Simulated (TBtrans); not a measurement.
# Alkanedithiol-5 between adatoms on two Au(111) faces, 3 x 3 cell: one junction, two ways to compute it

The conductance of alkanedithiol-5 between adatoms on two Au(111) faces, 3 x 3 cell, counted for one cell of the surface net, at zero bias, for electrons of each energy, on one geometry (PBE, SIESTA), by DZP basis; SZP basis. SZ, SZP and DZP are atomic-orbital bases of growing size. The atoms stand where they were built, without relaxation. Spin–orbit coupling is left out. Both spins are treated alike.

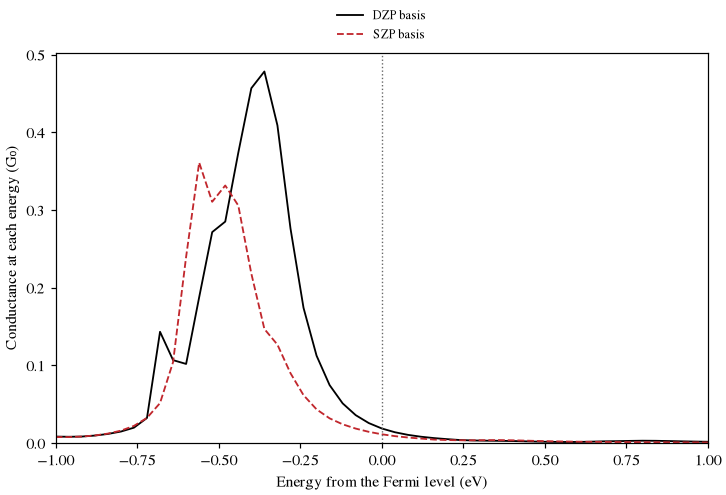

```
      run  conductance at the Fermi level (G₀ = 2e²/h)
DZP basis                                       0.0188
SZP basis                                       0.0113
```

At the Fermi level the largest conductance, 0.0188 G₀ (DZP basis), is 1.7 times the smallest, 0.0113 G₀ (SZP basis). The largest difference from the first one anywhere in the window is 0.33 G₀. Peaks and dips narrower than the step between energies can be missed or misdrawn.

Measured cost of this study's runs, whether or not they are used above (TBtrans, transmission, PBE, H10Au74C5S2, 91 atoms, k-mesh 4×4×2, transverse mesh 4×4), all on 8 MPI ranks of Arm Neoverse V2, shared host:

| basis | wall time |
| --- | --- |
| DZP | 14 min |
| SZP | 4.5 min |

Each time is that of one step. Some steps read the files of earlier runs, which need not all be listed here.
